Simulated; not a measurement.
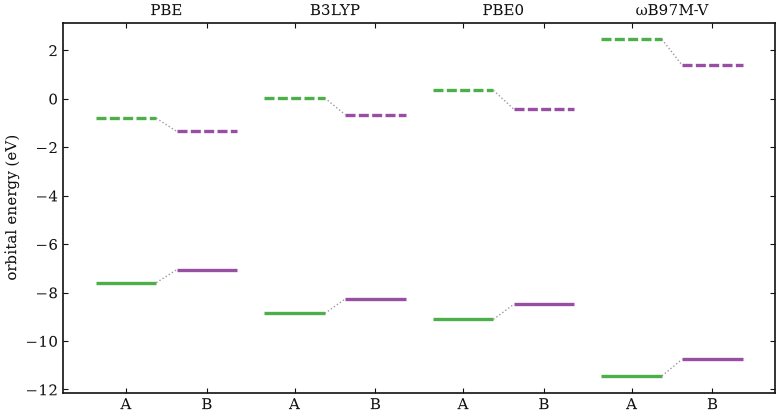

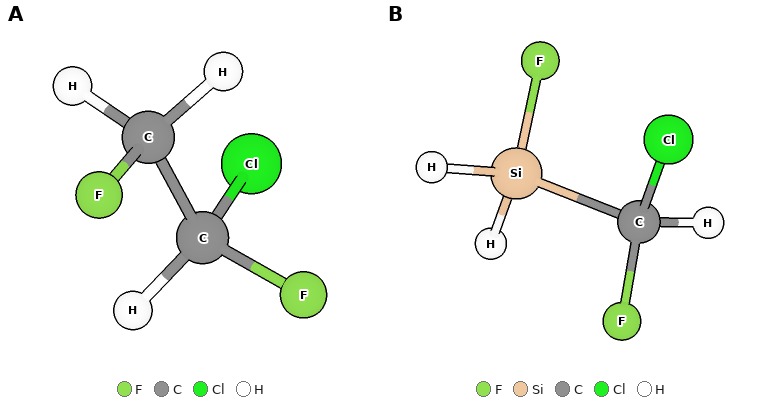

One change: A, C₂H₃ClF₂ (SMILES FC[C@H](F)Cl), becomes B, CH₃ClF₂Si (SMILES F[SiH2][C@H](F)Cl). CH₂F (bound through C) on C is replaced by SiH₂F (bound through Si). HOMO (solid) and LUMO (dashed) computed in def2-TZVPP at PBE0-D4/def2-TZVP geometries, both minima by their frequencies, gas phase. Empty levels above zero depend strongly on the basis.

Question: What does the change do to HOMO and LUMO?

Answer: PBE: the HOMO rises by 0.53 eV, the LUMO falls by 0.55 eV, and the separation goes from 6.79 to 5.72 eV. B3LYP: the HOMO rises by 0.59 eV, the LUMO falls by 0.68 eV, and the separation goes from 8.89 to 7.61 eV. PBE0: the HOMO rises by 0.62 eV, the LUMO falls by 0.77 eV, and the separation goes from 9.45 to 8.07 eV. ωB97M-V: the HOMO rises by 0.69 eV, the LUMO falls by 1.07 eV, and the separation goes from 13.89 to 12.13 eV.

Question: Do the functionals agree on the effect?

Answer: They agree on the direction for both levels; the HOMO shift lies between 0.53 and 0.69 eV and the LUMO shift between −1.07 and −0.55 eV, while the separations themselves differ by up to 7.1 eV between functionals.

Caveats: one conformer of each flexible molecule.
